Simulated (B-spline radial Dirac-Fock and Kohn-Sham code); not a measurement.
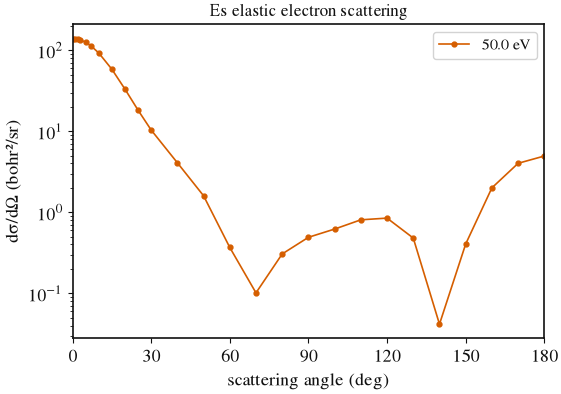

Fig. 1. Differential cross section for elastic electron scattering against angle at 50.0 eV, computed at the marked angles. The figure is for neutral Es. Level of theory: Dirac partial waves in the static Dirac–Fock field with Furness–McCarthy exchange, no polarisation or absorption; calculated with a B-spline radial code.

What can be read from it?

At 50.0 eV the cross section is 139 bohr²/sr at 0°, 0.49 at 90° and 4.9 at 180°, with minima near 70° and 140°; the integral is 48.2 bohr². The model is rough under about 200 eV.
